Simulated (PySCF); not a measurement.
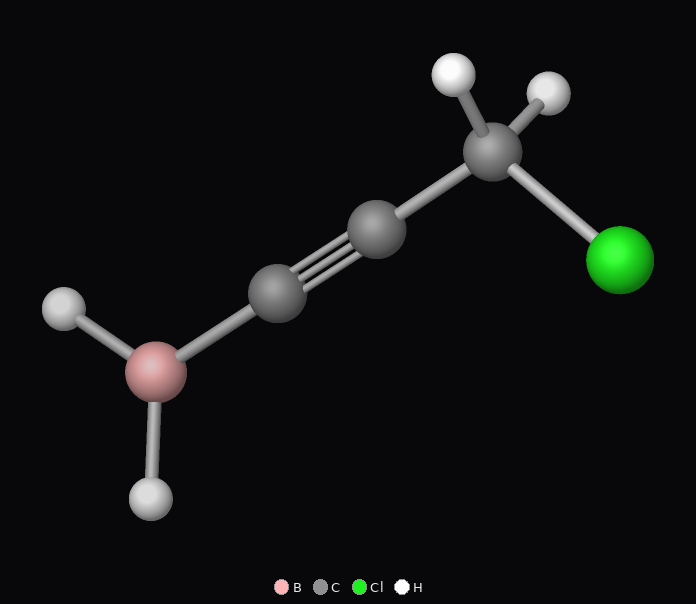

Ball-and-stick drawing of a structure. Double and triple bonds are drawn as two and three sticks.

Computed geometry: PBE0-D3(BJ)/def2-SVP optimisation. No frequency run is at hand to confirm it as a minimum.

What is the molecular formula?

C₃H₄BCl, 9 atoms: 3 carbon, 4 hydrogen, 1 boron and 1 chlorine.

How many sets of symmetry-equivalent atoms are there?

8: 1 B, 1 C, 1 C, 1 C, 1 Cl, 1 H, 1 H, 2 H.

Cost: the PBE0-D3(BJ)/def2-SVP geometry optimisation behind this (9 atoms in its input) took 20 s of wall time on one thread of Arm Neoverse V1, with a peak memory of 0.38 GiB. The host was shared with other jobs, which can slow a run.
